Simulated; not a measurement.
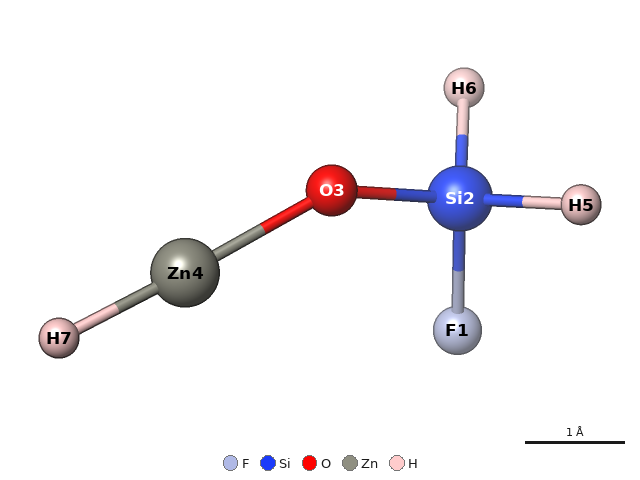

Orthographic view. Distant atoms are faded towards the background colour. The geometry was computed by an optimisation with PBE0-D4/def2-TZVP.

Write a Z-matrix (Å, degrees) in the order of the atom numbers, with these reference atoms: 2 to 1; 3 to 2, 1; 4 to 3, 2, 1; 5 to 2, 3, 4; 6 to 2, 5, 1; 7 to 4, 1, 2.

```
F  
Si   1   1.606
O    2   1.603   1   110.2
Zn   3   1.773   2   144.3   1     0.8
H    2   1.483   3   111.1   4  -116.7
H    2   1.483   5   111.6   1  -115.5
H    4   1.509   1   139.2   2  -179.7
```

Time and hardware: a run of the PBE0-D4/def2-TZVP relaxation behind this (7 atoms in its input) needed 41 s of wall time on 2 threads of AMD EPYC 9B14. The host was shared with other jobs. The program was a development build.
